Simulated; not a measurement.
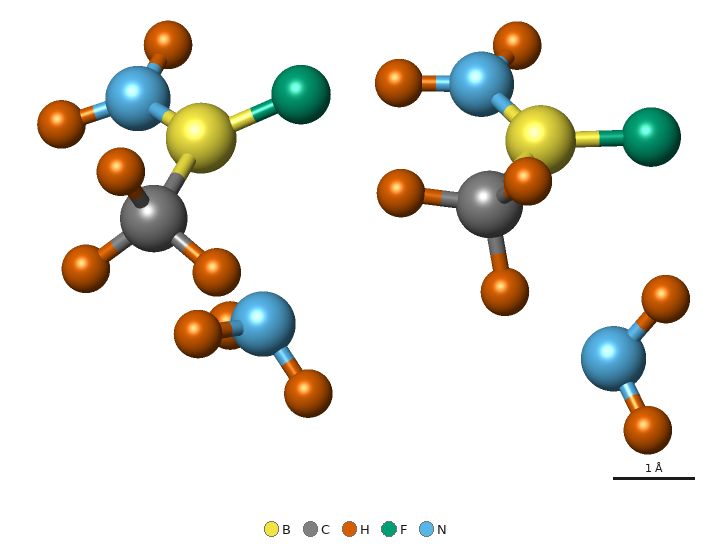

Two geometries of CH$_{8}$BFN$_{2}$, drawn at one scale. One is the start of a relaxation, the other its converged end. A ball-and-stick model, seen from a free direction.

These are results of an electronic-structure code, RKS BLYP-D4/def2-SVP, not measurements. (no spin polarisation; force threshold 0.03 eV/Å; at most 50 steps)

Which one is relaxed?

The right one is the relaxed one. The run was meant to prepare an end point of a later path (reaction) calculation, from a guessed geometry; whether the relaxed structure still is that end point isn't judged here. The largest move after the best rigid fit is that of an H atom, 1.71 Å. By element the largest moves are H 1.71 Å, F 0.61 Å, N 0.44 Å, C 0.31 Å, B 0.19 Å. Among the contacts that change: B–C 1.595 → 1.578 Å, B–F 1.360 → 1.373 Å, H–N 1.043 → 1.032 Å, B–N 1.414 → 1.408 Å. Among the angles between lasting bonds that change: B–C–H 112.1° → 108.2°, C–B–N 122.3° → 124.7°, H–C–H 105.9° → 108.3°. Among other motions, groups turn about B–C by about 35°. Over 38 accepted moves (44 points after the start) the energy falls by 0.158 eV. The largest force component goes from 0.53 to 0.019 eV/Å. The line search rejected the trial steps at points 9, 12, 15, 19, 32, 34 of the run, counted from 0. The forces were under the threshold at step 35 (counted from 0), but the run went on from there. Cost: 55 s on 4 threads of Arm Neoverse V1, with other jobs on the host, peak memory 0.15 GiB.
